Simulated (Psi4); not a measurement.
Energy and gradient calculation of C₂H₃Si (part 1 of 2)

The run: energy and gradient calculation of C₂H₃Si, multiplicity 2, SMILES [C]#C[SiH3]. Method and program: HF/def2-TZVP, UHF (Psi4 1.11).

A bond length was changed on purpose from its optimised value.

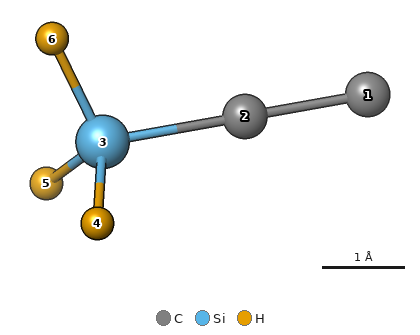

Figure 1. The structure as given in the input (ball-and-stick view, seen at a tilt; atoms are numbered from 1 in the order of the input).

## Input (run.py)
```python
import psi4

psi4.set_memory('1600 MB')
psi4.set_num_threads(1)
psi4.set_output_file('c2h3si.out', False)

with open('c2h3si.xyz') as f:
    atoms = ''.join(f.readlines()[2:])
molecule = psi4.geometry('0 2\n' + atoms + 'symmetry c1\nno_reorient\nno_com')

psi4.set_options({
    'basis': 'def2-TZVP',
    'reference': 'uhf',
    'puream': True,
    'e_convergence': 1e-09,
    'd_convergence': 1e-08,
    'scf_type': 'pk',
    'maxiter': 200,
})

energy_value, wavefunction = psi4.gradient('hf', return_wfn=True)
psi4.oeprop(wavefunction, 'WIBERG_LOWDIN_INDICES', 'QUADRUPOLE', 'LOWDIN_CHARGES', title='HF')
print('gradient / Eh bohr^-1')
print(energy_value.np.round(6))
print(f'energy = {wavefunction.energy():.10f} Eh')
```

## File c2h3si.xyz
```
6
C2H3Si
C      1.260579    -2.228596     1.226089
C      0.563900    -0.994100     0.538900
Si    -0.246300     0.437400    -0.257000
H     -1.451000    -0.035700    -0.979200
H      0.706200     1.059100    -1.207200
H     -0.630600     1.412800     0.790800
```

Hardware: 1 thread of AMD EPYC (Zen 3), 192 GiB of memory available, shared host.

Launch command:
```bash
python run.py
```

## What the program printed
```
Psi4 1.11 release

gradient() will perform analytic gradient computation.

   => Loading Basis Set <=

    Name: DEF2-TZVP
    Role: ORBITAL
    Keyword: BASIS

         ---------------------------------------------------------
                                   SCF
                              UHF Reference
                        1 Threads,   1525 MiB Core
         ---------------------------------------------------------

  ==> Geometry <==

    Molecular point group: c1
    Full point group: C1

    Geometry (in Angstrom), charge = 0, multiplicity = 2:

       Center              X                  Y                   Z               Mass
    ------------   -----------------  -----------------  -----------------  -----------------
         C            1.260579000000    -2.228596000000     1.226089000000    12.000000000000
         C            0.563900000000    -0.994100000000     0.538900000000    12.000000000000
         SI          -0.246300000000     0.437400000000    -0.257000000000    27.976926534650
         H           -1.451000000000    -0.035700000000    -0.979200000000     1.007825032230
         H            0.706200000000     1.059100000000    -1.207200000000     1.007825032230
         H           -0.630600000000     1.412800000000     0.790800000000     1.007825032230

  Running in c1 symmetry.

  Rotational constants: A =      2.82944  B =      0.12867  C =      0.12866 [cm^-1]
  Rotational constants: A =  84824.56956  B =   3857.37722  C =   3857.15224 [MHz]
  Nuclear repulsion =   70.969062437248610

  Charge       = 0
  Multiplicity = 2
  Electrons    = 29
  Nalpha       = 15
  Nbeta        = 14

  ==> Algorithm <==

  SCF Algorithm Type is PK.
  DIIS enabled.
  MOM disabled.
  Fractional occupation disabled.
  Guess Type is SAD.
  Energy threshold   = 1.00e-09
  Density threshold  = 1.00e-08
  Integral threshold = 1.00e-12

  ==> Primary Basis <==

  Basis Set: DEF2-TZVP
    Blend: DEF2-TZVP
    Number of shells: 47
    Number of basis functions: 117
    Number of Cartesian functions: 132
    Spherical Harmonics?: true
    Max angular momentum: 3

  ==> Integral Setup <==

  Using in-core PK algorithm.
   Calculation information:
      Number of atoms:                   6
      Number of AO shells:              47
      Number of primitives:             85
      Number of atomic orbitals:       132
      Number of basis functions:       117

      Integral cutoff                 1.00e-12
      Number of threads:                 1

  Performing in-core PK
  Using 47658312 doubles for integral storage.
  We computed 576627 shell quartets total.
  Whereas there are 636756 unique shell quartets.

  ==> DiskJK: Disk-Based J/K Matrices <==

    J tasked:                  Yes
    K tasked:                  Yes
    wK tasked:                  No
    Memory [MiB]:             1144
    Schwarz Cutoff:          1E-12

  Minimum eigenvalue in the overlap matrix is 7.6370676948E-04.
  Reciprocal condition number of the overlap matrix is 1.3863072775E-04.
    Using symmetric orthogonalization.

  ==> Pre-Iterations <==

  SCF Guess: Superposition of Atomic Densities via on-the-fly atomic UHF (no occupation information).

   -------------------------
    Irrep   Nso     Nmo
   -------------------------
     A        117     117
   -------------------------
    Total     117     117
   -------------------------

  ==> Iterations <==

                        Total Energy        Delta E     RMS |[F,P]|

   @UHF iter SAD:  -364.82785693609668   -3.64828e+02   0.00000e+00
   @UHF iter   1:  -366.13495647401169   -1.30710e+00   2.10028e-03 ADIIS/DIIS
   @UHF iter   2:  -366.19349201257785   -5.85355e-02   9.71476e-04 ADIIS/DIIS
   @UHF iter   3:  -366.20373595423450   -1.02439e-02   5.28070e-04 ADIIS/DIIS
   @UHF iter   4:  -366.20752424836206   -3.78829e-03   1.94120e-04 ADIIS/DIIS
   @UHF iter   5:  -366.20837843549572   -8.54187e-04   8.95320e-05 DIIS
   @UHF iter   6:  -366.20874086116356   -3.62426e-04   7.79030e-05 DIIS
   @UHF iter   7:  -366.20905336036316   -3.12499e-04   8.15989e-05 DIIS
   @UHF iter   8:  -366.20857335212889    4.80008e-04   6.93571e-05 DIIS
   @UHF iter   9:  -366.20822546224099    3.47890e-04   4.84948e-05 DIIS
   @UHF iter  10:  -366.20829804254618   -7.25803e-05   4.20358e-05 DIIS
   @UHF iter  11:  -366.20852894728847   -2.30905e-04   3.53958e-05 DIIS
   @UHF iter  12:  -366.20890514917124   -3.76202e-04   1.95064e-05 DIIS
   @UHF iter  13:  -366.20892598866197   -2.08395e-05   9.81846e-06 DIIS
   @UHF iter  14:  -366.20893698848948   -1.09998e-05   3.13335e-06 DIIS
   @UHF iter  15:  -366.20893713345146   -1.44962e-07   1.09536e-06 DIIS
   @UHF iter  16:  -366.20893719369815   -6.02467e-08   2.76760e-07 DIIS
   @UHF iter  17:  -366.20893719631135   -2.61321e-09   1.54661e-07 DIIS
   @UHF iter  18:  -366.20893719727729   -9.65940e-10   7.80243e-08 DIIS
   @UHF iter  19:  -366.20893719761261   -3.35319e-10   6.88047e-08 DIIS
   @UHF iter  20:  -366.20893719797095   -3.58341e-10   6.30864e-08 DIIS
   @UHF iter  21:  -366.20893719845481   -4.83851e-10   5.61926e-08 DIIS
   @UHF iter  22:  -366.20893719886118   -4.06374e-10   5.38799e-08 DIIS
   @UHF iter  23:  -366.20893719928267   -4.21494e-10   5.28050e-08 DIIS
   @UHF iter  24:  -366.20893719975152   -4.68845e-10   5.19868e-08 DIIS
   @UHF iter  25:  -366.20893720045166   -7.00140e-10   5.08371e-08 DIIS
   @UHF iter  26:  -366.20893720216174   -1.71008e-09   4.82000e-08 DIIS
   @UHF iter  27:  -366.20893720462755   -2.46581e-09   4.48394e-08 DIIS
   @UHF iter  28:  -366.20893720636650   -1.73895e-09   4.26989e-08 DIIS
   @UHF iter  29:  -366.20893720803525   -1.66875e-09   4.00659e-08 DIIS
   @UHF iter  30:  -366.20893721013107   -2.09582e-09   3.59552e-08 DIIS
   @UHF iter  31:  -366.20893721224837   -2.11730e-09   3.13432e-08 DIIS
   @UHF iter  32:  -366.20893721344220   -1.19383e-09   2.75604e-08 DIIS
   @UHF iter  33:  -366.20893721451699   -1.07480e-09   2.28137e-08 DIIS
   @UHF iter  34:  -366.20893721496685   -4.49859e-10   2.01776e-08 DIIS
   @UHF iter  35:  -366.20893721506599   -9.91349e-11   1.95200e-08 DIIS
   @UHF iter  36:  -366.20893721508463   -1.86446e-11   1.93845e-08 DIIS
   @UHF iter  37:  -366.20893721511374   -2.91038e-11   1.92027e-08 DIIS
   @UHF iter  38:  -366.20893721524573   -1.31990e-10   1.94182e-08 DIIS
   @UHF iter  39:  -366.20893721520548    4.02451e-11   1.90837e-08 DIIS
   @UHF iter  40:  -366.20893721535253   -1.47054e-10   1.64651e-08 DIIS
   @UHF iter  41:  -366.20893721556689   -2.14357e-10   1.18038e-08 DIIS
   @UHF iter  42:  -366.20893721561561   -4.87148e-11   8.78376e-09 DIIS
  Energy and wave function converged.

  ==> Post-Iterations <==

   @Spin Contamination Metric:   1.517773800E-02
   @S^2 Expected:                7.500000000E-01
   @S^2 Observed:                7.651777380E-01
   @S   Expected:                5.000000000E-01
   @S   Observed:                5.000000000E-01

    Orbital Energies [Eh]
    ---------------------

    Alpha Occupied:

       1A    -68.804959     2A    -11.382469     3A    -11.310719
       4A     -6.154083     5A     -4.260750     6A     -4.260305
       7A     -4.260236     8A     -0.980384     9A     -0.789890
      10A     -0.633533    11A     -0.524011    12A     -0.512378
      13A     -0.471916    14A     -0.417113    15A     -0.370255

    Alpha Virtual:

      16A      0.046129    17A      0.057055    18A      0.112164
      19A      0.155711    20A      0.159831    21A      0.166912
      22A      0.233403    23A      0.267226    24A      0.269638
      25A      0.297859    26A      0.329069    27A      0.339494
      28A      0.351910    29A      0.388284    30A      0.416102
      31A      0.425249    32A      0.428106    33A      0.435724
      34A      0.442644    35A      0.477219    36A      0.495794
      37A      0.582399    38A      0.595229    39A      0.653631
      40A      0.654882    41A      0.713876    42A      0.798705
      43A      0.799718    44A      0.800675    45A      0.940742
      46A      0.959169    47A      1.029547    48A      1.033055
      49A      1.090340    50A      1.126981    51A      1.134758
      52A      1.137293    53A      1.265644    54A      1.266494
      55A      1.268471    56A      1.276105    57A      1.277447
      58A      1.345996    59A      1.396502    60A      1.427514
      61A      1.437540    62A      1.527739    63A      1.549576
      64A      1.555083    65A      1.614569    66A      1.625416
      67A      1.631515    68A      1.851358    69A      1.876744
      70A      1.877632    71A      1.890250    72A      1.903003
      73A      2.086180    74A      2.103432    75A      2.105390
      76A      2.143779    77A      2.224850    78A      2.227777
      79A      2.298411    80A      2.425894    81A      2.619578
      82A      2.623401    83A      2.630735    84A      2.692185
      85A      2.804578    86A      2.805533    87A      2.868851
      88A      2.878701    89A      2.927555    90A      2.975072
      91A      2.995390    92A      3.041230    93A      3.051535
      94A      3.098158    95A      3.103512    96A      3.245090
      97A      3.245357    98A      3.381835    99A      3.382539
     100A      3.399695   101A      3.504507   102A      3.505632
     103A      3.537466   104A      3.556836   105A      3.625008
     106A      3.639350   107A      3.654265   108A      4.236566
     109A      4.265186   110A      4.291759   111A      5.065080
     112A      6.728891   113A      6.729693   114A      7.138927
     115A     11.844514   116A     22.500440   117A     23.191277

    Beta Occupied:

       1A    -68.805405     2A    -11.378615     3A    -11.297006
       4A     -6.154658     5A     -4.261894     6A     -4.260854
       7A     -4.260560     8A     -0.910833     9A     -0.776438
      10A     -0.610597    11A     -0.512475    12A     -0.506239
      13A     -0.464994    14A     -0.355186

    Beta Virtual:
```

Timing: the Psi4 run behind this (6 atoms in its input) took 16 s of wall time on one thread of AMD EPYC 7R43 (Zen 3). The machine was shared with other jobs, which can slow a run.
